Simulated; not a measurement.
# Be on the B site in BP: how the atoms around it move

Be on the B site in BP, a crystal with space group F4̄3m: charge state −1, in a supercell of 64 atoms. The atoms were relaxed with r²SCAN.

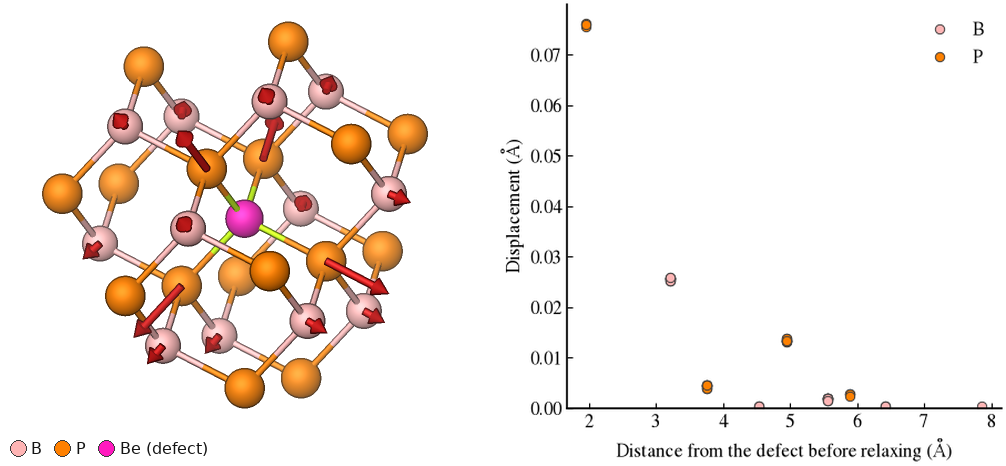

Left: the surroundings of the defect before relaxing, with arrows 20 times as long as the displacements. Right: how far each other atom moves.

The nearest neighbours of the Be atom are four P. Their distance from it grows from 1.96 to 2.04 Å on average. The largest displacement of another atom is 0.08 Å; beyond 4.5 Å, half the shortest distance between a defect and its periodic image, no atom moves by more than 0.02 Å.

Measured cost: 29 s on 4 threads of Arm Neoverse V2, shared host (relaxation of atoms, r2SCAN, BeB31P32, 64 atoms, charge -1, k-mesh 1×1×1, cutoff 500 eV).
